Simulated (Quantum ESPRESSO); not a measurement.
# Carriers in Ca2SeO (invented, started as CuAu-ordered zincblende), part 2 of 7

Aim: where do the bands of Ca2SeO (invented, started as CuAu-ordered zincblende) have their extrema, how heavy are electrons and holes, and what Seebeck coefficient follows?

Quantum ESPRESSO 7.5; DFT PBEsol, scalar-relativistic, plane waves, GBRV ultrasoft pseudopotentials.

So far, gap on the ground-state mesh (eV): step 2 (a first look on a coarse mesh) 2.18.

## 3. Relaxing the structure

Gaps and masses hang on the geometry, which is therefore relaxed at this level first.

relax.in

```
 &control
    calculation='vc-relax',
    prefix='x',
    outdir='./tmp',
    pseudo_dir='./pseudo',
    tprnfor=.true.,
    tstress=.true.,
    forc_conv_thr=2.0d-05,
    etot_conv_thr=1.0d-07,
    nstep=40,
 /
 &system
    ibrav=0,
    nat=4,
    ntyp=3,
    ecutwfc=45.0,
    ecutrho=270.0,
    occupations='fixed',
    nbnd=18,
 /
 &electrons
    conv_thr=1.0d-11,
    mixing_beta=0.7,
    electron_maxstep=100,
 /
 &ions
 /
 &cell
    press_conv_thr=0.1,
 /
ATOMIC_SPECIES
 O      15.9990  O.upf
 Se     78.9710  Se.upf
 Ca     40.0780  Ca.upf
CELL_PARAMETERS angstrom
     4.311100000    0.000000000    0.000000000
     0.000000000    4.311100000    0.000000000
     0.000000000    0.000000000    6.096820000
ATOMIC_POSITIONS crystal
 O      0.000000000   0.000000000   0.000000000
 Se     0.500000000   0.500000000   0.500000000
 Ca     0.000000000   0.500000000   0.250000000
 Ca     0.500000000   0.000000000   0.750000000
K_POINTS automatic
 6 6 4 0 0 0
```

Started as:

```console
$ OMP_NUM_THREADS=1 mpirun -n 4 pw.x -nk 4 -in relax.in > relax.out
```

What it wrote:

```text
[banner, memory and clock lines left out]
Program PWSCF v.7.5

     Message from routine setup:
     using ibrav=0 with symmetry is DISCOURAGED, use correct ibrav instead

     G-vector sticks info

     bravais-lattice index     =            0
     lattice parameter (alat)  =       8.1468  a.u.
     unit-cell volume          =     764.6737 (a.u.)^3
     number of atoms/cell      =            4
     number of atomic types    =            3
     number of electrons       =        32.00
     number of Kohn-Sham states=           18
     kinetic-energy cutoff     =      45.0000  Ry
     charge density cutoff     =     270.0000  Ry
     scf convergence threshold =      1.0E-11
     mixing beta               =       0.7000
     number of iterations used =            8  plain     mixing
     energy convergence thresh.=      1.0E-07
     force convergence thresh. =      2.0E-05
     press convergence thresh. =      1.0E-01
     Exchange-correlation= SLA  PW   PSX  PSC
                           (   1   4  10   8   0   0   0)
     nstep                     =           40

     celldm(1)=   8.146798  celldm(2)=   0.000000  celldm(3)=   0.000000
     celldm(4)=   0.000000  celldm(5)=   0.000000  celldm(6)=   0.000000

     crystal axes: (cart. coord. in units of alat)
               a(1) = (   1.000000   0.000000   0.000000 )
               a(2) = (   0.000000   1.000000   0.000000 )
               a(3) = (   0.000000   0.000000   1.414214 )

     reciprocal axes: (cart. coord. in units 2 pi/alat)
               b(1) = (  1.000000  0.000000  0.000000 )
               b(2) = (  0.000000  1.000000  0.000000 )
               b(3) = (  0.000000  0.000000  0.707106 )

     PseudoPot. # 1 for O  read from file:
     ./pseudo/O.upf
     Pseudo is Ultrasoft + core correction, Zval =  6.0
     Using radial grid of  737 points,  5 beta functions with:
                l(1) =   0
                l(2) =   0
                l(3) =   1
                l(4) =   1
                l(5) =   2
     Q(r) pseudized with  8 coefficients,  rinner =    0.900   0.900   0.900
                                                       0.900   0.900

     PseudoPot. # 2 for Se read from file:
     ./pseudo/Se.upf
     Pseudo is Ultrasoft + core correction, Zval =  6.0
     Using radial grid of  877 points,  6 beta functions with:
                l(1) =   0
                l(2) =   0
                l(3) =   1
                l(4) =   1
                l(5) =   2
                l(6) =   2
     Q(r) pseudized with  8 coefficients,  rinner =    1.300   1.300   1.300
                                                       1.300   1.300

     PseudoPot. # 3 for Ca read from file:
     ./pseudo/Ca.upf
     Pseudo is Ultrasoft + core correction, Zval = 10.0
     Using radial grid of  845 points,  6 beta functions with:
                l(1) =   0
                l(2) =   0
                l(3) =   1
                l(4) =   1
                l(5) =   2
[...]
Q(r) pseudized with  8 coefficients,  rinner =    1.500   1.500   1.500
                                                       1.500   1.500

     atomic species   valence    mass     pseudopotential
     O                 6.00    15.99900     O ( 1.00)
     Se                6.00    78.97100     Se( 1.00)
     Ca               10.00    40.07800     Ca( 1.00)

      8 Sym. Ops. (no inversion) found

   Cartesian axes

     site n.     atom                  positions (alat units)
         1        O      tau(   1) = (   0.0000000   0.0000000   0.0000000  )
         2        Se     tau(   2) = (   0.5000000   0.5000000   0.7071072  )
         3        Ca     tau(   3) = (   0.0000000   0.5000000   0.3535536  )
         4        Ca     tau(   4) = (   0.5000000   0.0000000   1.0606609  )

     number of k points=    30
                       cart. coord. in units 2pi/alat
        k(    1) = (   0.0000000   0.0000000   0.0000000), wk =   0.0138889
        k(    2) = (   0.0000000   0.0000000   0.1767766), wk =   0.0277778
        k(    3) = (   0.0000000   0.0000000  -0.3535532), wk =   0.0138889
        k(    4) = (   0.0000000   0.1666667   0.0000000), wk =   0.0555556
        k(    5) = (   0.0000000   0.1666667   0.1767766), wk =   0.1111111
        k(    6) = (   0.0000000   0.1666667  -0.3535532), wk =   0.0555556
        k(    7) = (   0.0000000   0.3333333   0.0000000), wk =   0.0555556
        k(    8) = (   0.0000000   0.3333333   0.1767766), wk =   0.1111111
        k(    9) = (   0.0000000   0.3333333  -0.3535532), wk =   0.0555556
        k(   10) = (   0.0000000  -0.5000000   0.0000000), wk =   0.0277778
        k(   11) = (   0.0000000  -0.5000000   0.1767766), wk =   0.0555556
        k(   12) = (   0.0000000  -0.5000000  -0.3535532), wk =   0.0277778
        k(   13) = (   0.1666667   0.1666667   0.0000000), wk =   0.0555556
        k(   14) = (   0.1666667   0.1666667   0.1767766), wk =   0.1111111
        k(   15) = (   0.1666667   0.1666667  -0.3535532), wk =   0.0555556
        k(   16) = (   0.1666667   0.3333333   0.0000000), wk =   0.1111111
[...]
Dense  grid:    57261 G-vectors     FFT dimensions: (  45,  45,  64)

     Smooth grid:    31237 G-vectors     FFT dimensions: (  36,  36,  50)

     Check: negative core charge=   -0.000002

     Initial potential from superposition of free atoms

     starting charge      31.9896, renormalised to      32.0000
     Starting wfcs are   28 randomized atomic wfcs

     per-process dynamical memory:    57.0 Mb

     Self-consistent Calculation

     iteration #  1     ecut=    45.00 Ry     beta= 0.70
     Davidson diagonalization with overlap
     ethr =  1.00E-02,  avg # of iterations =  2.5

     total energy              =    -225.10275382 Ry
     estimated scf accuracy    <       0.97222445 Ry

     iteration #  2     ecut=    45.00 Ry     beta= 0.70
     Davidson diagonalization with overlap
     ethr =  3.04E-03,  avg # of iterations =  6.0

     total energy              =    -224.06732357 Ry
     estimated scf accuracy    <       9.72009334 Ry

     iteration #  3     ecut=    45.00 Ry     beta= 0.70
     Davidson diagonalization with overlap
     ethr =  3.04E-03,  avg # of iterations =  4.7

     total energy              =    -225.61494636 Ry
     estimated scf accuracy    <       0.24397688 Ry

     iteration #  4     ecut=    45.00 Ry     beta= 0.70
     Davidson diagonalization with overlap
     ethr =  7.62E-04,  avg # of iterations =  1.8

     total energy              =    -225.60438342 Ry
     estimated scf accuracy    <       0.10064079 Ry

     iteration #  5     ecut=    45.00 Ry     beta= 0.70
[...]
1        O      tau(   1) = (   0.0000000   0.0000000   0.0000000  )
         2        Se     tau(   2) = (   0.5299427   0.5299427   0.4578299  )
         3        Ca     tau(   3) = (  -0.0000000   0.5299427  -0.0000108  )
         4        Ca     tau(   4) = (   0.5299427  -0.0000000   0.9156707  )

     number of k points=    30
                       cart. coord. in units 2pi/alat
[...]
k(   23) = (   0.3144994   0.3144994   0.2730271), wk =   0.1111111
        k(   24) = (   0.3144994   0.3144994  -0.5460543), wk =   0.0555556
        k(   25) = (   0.3144994  -0.4717491   0.0000000), wk =   0.0555556
        k(   26) = (   0.3144994  -0.4717491   0.2730271), wk =   0.1111111
        k(   27) = (   0.3144994  -0.4717491  -0.5460543), wk =   0.0555556
        k(   28) = (  -0.4717491  -0.4717491   0.0000000), wk =   0.0138889
        k(   29) = (  -0.4717491  -0.4717491   0.2730271), wk =   0.0277778
        k(   30) = (  -0.4717491  -0.4717491  -0.5460543), wk =   0.0138889

     Dense  grid:    41667 G-vectors     FFT dimensions: (  45,  45,  40)

     Smooth grid:    22707 G-vectors     FFT dimensions: (  40,  40,  32)

     Check: negative core charge=   -0.000002

     Initial potential from superposition of free atoms

     starting charge      31.9896, renormalised to      32.0000
     Starting wfcs are   28 randomized atomic wfcs

     per-process dynamical memory:    66.4 Mb

     Self-consistent Calculation

[...]
total energy              =    -225.74689663 Ry
[...]
iteration #  8     ecut=    45.00 Ry     beta= 0.70
     Davidson diagonalization with overlap
     ethr =  1.21E-07,  avg # of iterations =  4.0

     total energy              =    -225.74691310 Ry
     estimated scf accuracy    <       0.00000734 Ry

     iteration #  9     ecut=    45.00 Ry     beta= 0.70
     Davidson diagonalization with overlap
     ethr =  2.29E-08,  avg # of iterations =  3.6

     total energy              =    -225.74691485 Ry
     estimated scf accuracy    <       0.00000049 Ry

     iteration # 10     ecut=    45.00 Ry     beta= 0.70
     Davidson diagonalization with overlap
     ethr =  1.53E-09,  avg # of iterations =  4.6

     total energy              =    -225.74691507 Ry
     estimated scf accuracy    <       0.00000007 Ry

     iteration # 11     ecut=    45.00 Ry     beta= 0.70
     Davidson diagonalization with overlap
     ethr =  2.04E-10,  avg # of iterations =  3.5

     total energy              =    -225.74691509 Ry
     estimated scf accuracy    <          5.9E-10 Ry

     iteration # 12     ecut=    45.00 Ry     beta= 0.70
     Davidson diagonalization with overlap
     ethr =  1.85E-12,  avg # of iterations =  8.0

     total energy              =    -225.74691509 Ry
     estimated scf accuracy    <          2.8E-09 Ry

     iteration # 13     ecut=    45.00 Ry     beta= 0.70
     Davidson diagonalization with overlap
     ethr =  1.85E-12,  avg # of iterations =  3.9

     total energy              =    -225.74691509 Ry
     estimated scf accuracy    <          1.2E-12 Ry

     iteration # 14     ecut=    45.00 Ry     beta= 0.70
     Davidson diagonalization with overlap
     ethr =  1.00E-13,  avg # of iterations =  4.0

     total energy              =    -225.74691509 Ry
     estimated scf accuracy    <          1.4E-12 Ry

     iteration # 15     ecut=    45.00 Ry     beta= 0.70
     Davidson diagonalization with overlap
     ethr =  1.00E-13,  avg # of iterations =  1.0

     End of self-consistent calculation

[...]
k = 0.0000 0.0000-0.5461 (  2816 PWs)   bands (ev):

[...]
k = 0.0000 0.1572-0.5461 (  2848 PWs)   bands (ev):

[...]
k = 0.0000 0.3145 0.0000 (  2824 PWs)   bands (ev):

[...]
k = 0.0000 0.3145 0.2730 (  2842 PWs)   bands (ev):

[...]
k = 0.0000 0.3145-0.5461 (  2862 PWs)   bands (ev):

[...]
k =-0.0000-0.4717 0.0000 (  2838 PWs)   bands (ev):

[...]
k =-0.0000-0.4717 0.2730 (  2826 PWs)   bands (ev):

[...]
k =-0.0000-0.4717-0.5461 (  2864 PWs)   bands (ev):

[...]
k = 0.1572 0.1572 0.0000 (  2829 PWs)   bands (ev):

[...]
k = 0.1572 0.1572 0.2730 (  2830 PWs)   bands (ev):

[...]
k = 0.1572 0.1572-0.5461 (  2846 PWs)   bands (ev):

[...]
k = 0.1572 0.3145 0.0000 (  2826 PWs)   bands (ev):

[...]
k = 0.1572 0.3145 0.2730 (  2837 PWs)   bands (ev):

[...]
k = 0.1572 0.3145-0.5461 (  2830 PWs)   bands (ev):

[...]
k = 0.1572-0.4717 0.0000 (  2808 PWs)   bands (ev):

[...]
k = 0.1572-0.4717 0.2730 (  2844 PWs)   bands (ev):

[...]
k = 0.1572-0.4717-0.5461 (  2852 PWs)   bands (ev):

[...]
k = 0.3145 0.3145 0.0000 (  2837 PWs)   bands (ev):

[...]
k = 0.3145 0.3145 0.2730 (  2846 PWs)   bands (ev):

[...]
10.1855  10.8951

          k = 0.3145 0.3145-0.5461 (  2826 PWs)   bands (ev):

[...]
10.0218  10.3932

          k = 0.3145-0.4717 0.0000 (  2826 PWs)   bands (ev):

[...]
10.1343  10.5978

          k = 0.3145-0.4717 0.2730 (  2840 PWs)   bands (ev):

[...]
10.4033  10.5731

          k = 0.3145-0.4717-0.5461 (  2840 PWs)   bands (ev):

   -32.5787 -32.5785 -14.2117 -14.1412 -13.8124 -13.8094 -13.6588 -13.3301
    -8.1227  -5.1581   3.5425   4.2273   4.2763   4.4106   4.7420   5.2543
     9.9448  10.0485

          k =-0.4717-0.4717 0.0000 (  2860 PWs)   bands (ev):

   -32.5830 -32.5830 -14.3050 -14.2304 -13.7247 -13.7247 -13.6290 -13.2887
    -8.0293  -5.1134   3.1900   3.1900   4.7474   4.7474   4.8098   5.5038
    10.6011  10.6011

          k =-0.4717-0.4717 0.2730 (  2840 PWs)   bands (ev):

   -32.5806 -32.5806 -14.2975 -14.2053 -13.7669 -13.7669 -13.6261 -13.2866
    -8.0177  -5.1449   3.5934   3.5934   4.2538   4.7560   4.7560   5.0272
    10.4465  10.4465

          k =-0.4717-0.4717-0.5461 (  2856 PWs)   bands (ev):

   -32.5782 -32.5782 -14.2900 -14.1799 -13.8085 -13.8085 -13.6233 -13.2845
    -8.0060  -5.1777   3.8098   4.1025   4.1025   4.6316   4.7293   4.7293
     9.7942   9.7942

     highest occupied, lowest unoccupied level (ev):     6.2705    8.0994

!    total energy              =    -225.74691509 Ry
     estimated scf accuracy    <          4.4E-14 Ry

     The total energy is the sum of the following terms:
     one-electron contribution =     -74.63887966 Ry
     hartree contribution      =      49.02331340 Ry
     xc contribution           =     -60.43167691 Ry
     ewald contribution        =    -139.69967193 Ry

     convergence has been achieved in  15 iterations

     Forces acting on atoms (cartesian axes, Ry/au):

     atom    1 type  1   force =     0.00000000    0.00000000    0.00000000
     atom    2 type  2   force =     0.00000000    0.00000000    0.00000000
     atom    3 type  3   force =     0.00000000    0.00000000    0.00000063
     atom    4 type  3   force =     0.00000000    0.00000000   -0.00000063

     Total force =     0.000001     Total SCF correction =     0.000000
     SCF correction compared to forces is large: reduce conv_thr to get better values

     Computing stress (Cartesian axis) and pressure

          total   stress  (Ry/bohr**3)                   (kbar)     P=       -0.07
  -0.00000004   0.00000000   0.00000000           -0.01        0.00        0.00
  -0.00000000  -0.00000004   0.00000000           -0.00       -0.01        0.00
   0.00000000   0.00000000  -0.00000140            0.00        0.00       -0.21

     XML data file, charge density, pseudopotentials, collected wavefunctions
```

Elapsed: 8.3 min, on 4 MPI ranks of Intel Xeon Platinum 8375C at 2.90GHz (Ice Lake), shared host; peak memory 0.16 GiB; 33 min of CPU time.

Step by step (22 of 38):

```
step  energy less that of the first step (eV)  largest force (eV/Å)  volume (Å³)
   1                                   0.0000                2.9273       113.31
   3                                  -0.7913                1.8739       109.39
   5                                  -1.4097                0.3458        98.17
   6                                  -1.4200                0.0974        98.71
   8                                  -1.4263                0.0044        97.61
  10                                  -1.4280                0.0260        96.68
  12                                  -1.4289                0.0224        96.55
  13                                  -1.4298                0.0206        96.47
  15                                  -1.4332                0.0186        96.25
  17                                  -1.4414                0.0333        95.69
  19                                  -1.4709                0.1457        94.14
  20                                  -1.5170                0.3130        92.39
  22                                  -1.5581                0.8550        82.72
  24                                  -1.6589                0.7391        85.80
  26                                  -1.7597                0.4244        87.01
  27                                  -1.8031                0.2425        87.59
  29                                  -1.8463                0.0845        87.05
  31                                  -1.8963                0.0189        84.48
  33                                  -1.9038                0.0299        83.08
  34                                  -1.9066                0.0110        82.64
  36                                  -1.9070                0.0001        82.42
  38                                  -1.9023                0.0000        82.42
```

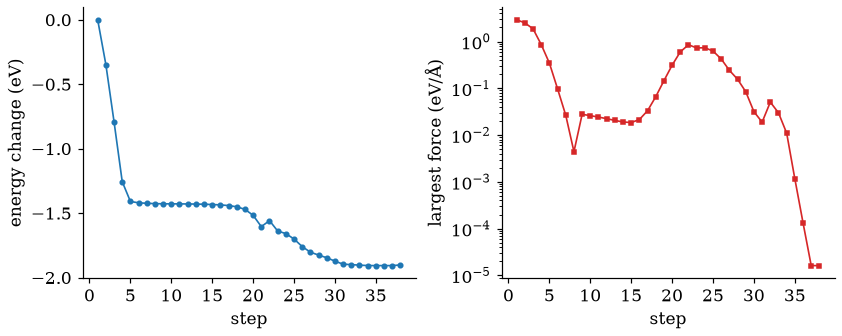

Energy and largest force along the relaxation.

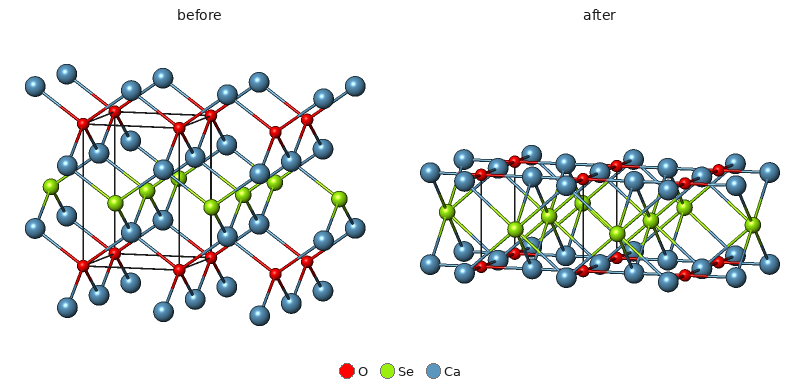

Before and after, at one scale.

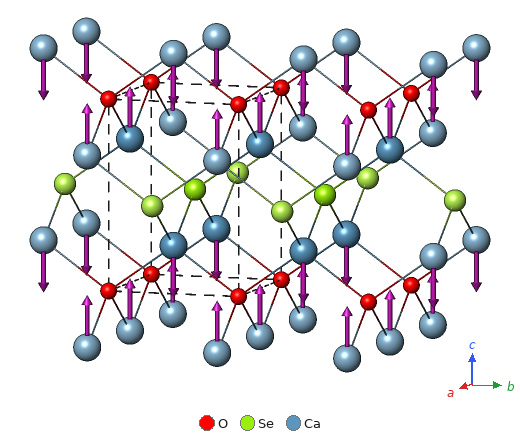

Displacements in the relaxation, exaggerated, measured against the changing cell; the longest in the cell stands for 0.99 Å. 1×2×1 cells are drawn. Some periodic images of atoms are drawn too.

```
     cell as run  before  after   change
           a (Å)   4.311  4.569   +6.0 %
           b (Å)   4.311  4.569   +6.0 %
           c (Å)   6.097  3.948  -35.3 %
volume (Å³/atom)   28.33  20.60  -27.3 %
```

The atoms that moved most (Å, as changes of fractional coordinates times the final cell):

```
atom     dx     dy      dz  length
 Ca4  0.000  0.000   0.987   0.987
 Ca3  0.000  0.000  -0.987   0.987
```

Numbers from this step:

| Property | Result |
| --- | --- |
| free energy | -3071.4433 eV |
| energy per atom | -767.8608 eV |
| volume per atom | 20.60 Å³ |
| pressure | -0.007667 GPa |
| gap on the ground-state mesh | 1.829 eV |

The relaxation ends with a largest force of 1.6e-5 eV/Å.

(Continued in part 3 of 7.)

[Launcher and loader lines and one remark on files are left out of these logs.]

[Logs are printed without paths, hosts, clocks, repeated set-up lines and the standing remarks that a program may print on its own settings, such as how far it seeks lower states.]

[Hosts, paths, dates, database ids (printed as entryN), source tags and the programs' standing remarks are cut or masked in the printed files.]
